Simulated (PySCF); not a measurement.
## Electronic structure of C$_{5}$H$_{8}$ClN in real space

Input file:

```
{"job": {"kind": "nmr", "xc": "PBE0", "basis": "pcSseg-1"}, "charge": 0, "multiplicity": 1}
C     -1.490912    -0.361668    -0.707461
C     -0.071804     0.126945    -0.434203
C     -0.067051     1.364722     0.458578
Cl    -0.799281     1.033172     2.053661
C      0.769557    -0.997305     0.194541
C      2.150634    -0.608341     0.310120
N      3.242036    -0.276580     0.384823
H     -1.970279    -0.668245     0.218995
H     -2.083327     0.432710    -1.155186
H     -1.478491    -1.206988    -1.391397
H      0.394010     0.424408    -1.381995
H      0.951427     1.705408     0.648218
H     -0.649108     2.169572     0.010092
H      0.714223    -1.898579    -0.421472
H      0.383954    -1.231242     1.190772
```

Launched as:

```sh
OMP_NUM_THREADS=1 python probes_run.py task.json out
```

Geometry: GFN2-xTB.

These are results of PBE0/pcSseg-1, SCF density, gas phase, non-relativistic (PySCF 2.14.0), not measurements.

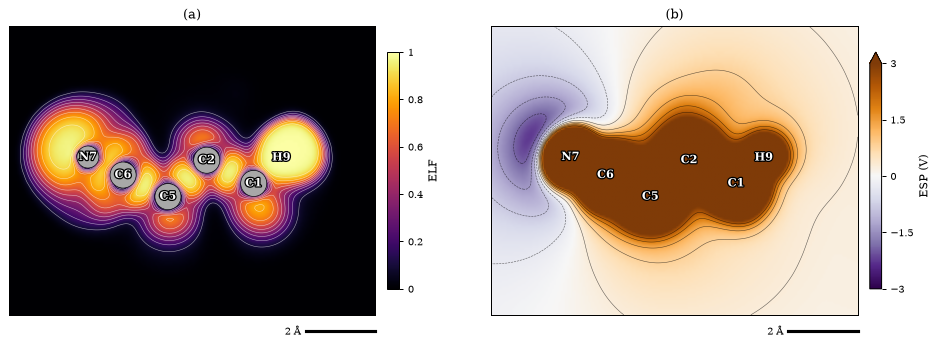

Figure 1. (a) ELF; (b) electrostatic potential on the plane of atoms C2, C5 and C6. Grey discs cover the atomic cores in the ELF map.

Question: Interpret the plot.

Answer: Atoms in the plane: C, N and H. C–N (1.14 Å): the ELF peaks at about 0.85 between the atoms (a short, multiple covalent bond). C–C (1.44 Å): the ELF peaks at about 0.95 between the atoms: a covalent bond. C–H (1.09 Å): the ELF climbs to about 1 towards the hydrogen, as it does in any bond to H; an ordinary covalent bond to hydrogen. C–C (1.53 Å): the ELF peaks at about 0.95 between the atoms; a covalent bond. The ELF also peaks beside N7, away from the bonds: lone-pair regions. In this plane, outside the dense part of the molecule, the potential is most negative (−2.2 V) near N7.

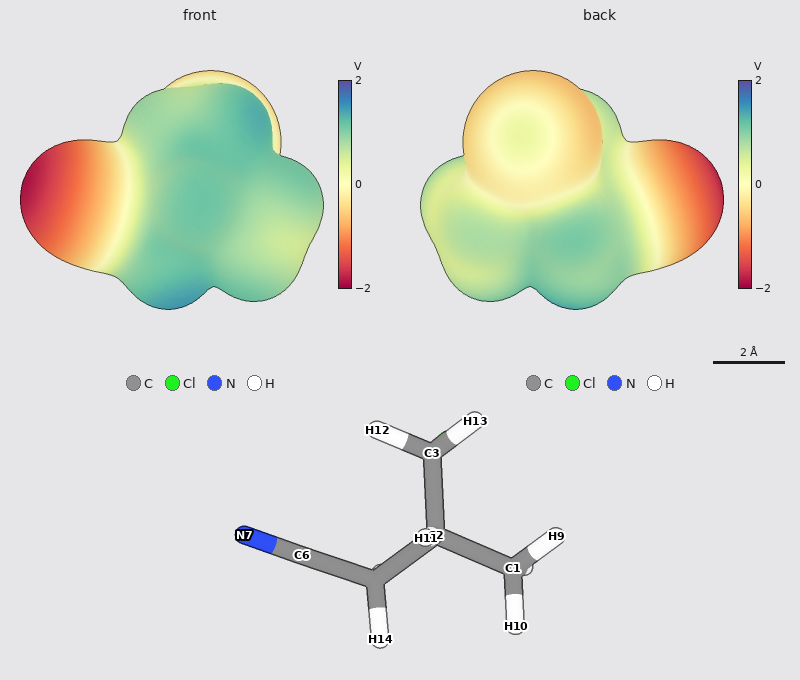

Figure 2. The electrostatic potential painted on the density surface at 0.002 e/bohr³, seen from the front and from behind; the colour scale runs from red (negative) to blue (positive). The bare structure is drawn below in the same view.

Question: Where is the surface potential most negative and most positive?

Answer: The most negative region (about −1.8 V, or −42 kcal/mol for a unit charge) lies over N7, the most positive (about +1.4 V, or +32 kcal/mol for a unit charge) over H14. Cl4 shows a σ-hole: about +0.3 V at the tip opposite its bond, against about −0.1 V on its flanks. N7 is a likely acceptor of a hydrogen bond.

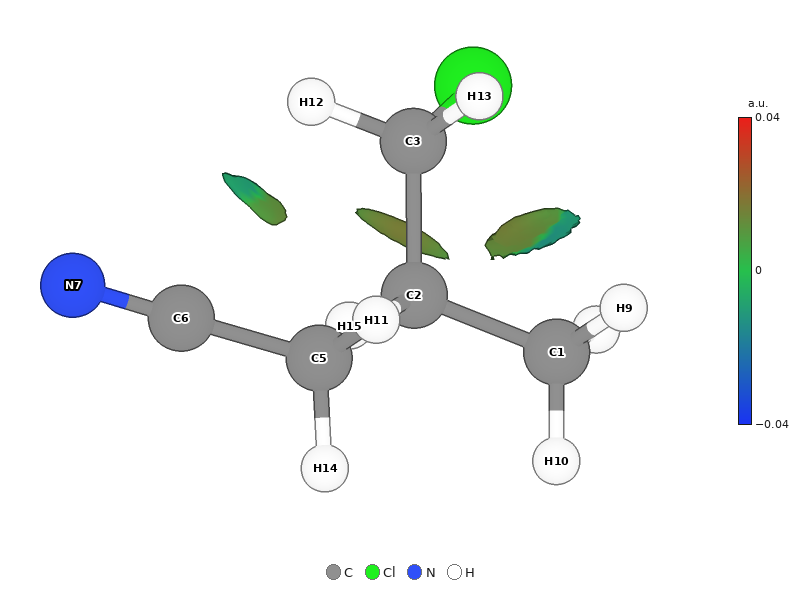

Figure 3. Non-covalent interaction (NCI) plot: the surface where the reduced density gradient is 0.5, for densities under 0.05 a.u., coloured by sign(λ₂)ρ; seen at a tilt.

Question: Which non-covalent interactions does the plot reveal?

Answer: Between H8 and C1 on one side and Cl4 and C3 on the other: a weak contact, attractive (blue-green) on one side and crowded (olive to red) on the other; between H15 and C5 on one side and Cl4 and C3 on the other: a weak contact, attractive (blue-green) on one side and crowded (olive to red) on the other; near H12, C6 and C3: mostly steric crowding (olive to red).

The PBE0/pcSseg-1 NMR shielding run behind this (15 atoms in its input) took 20 s of wall time on one thread (processor not recorded).
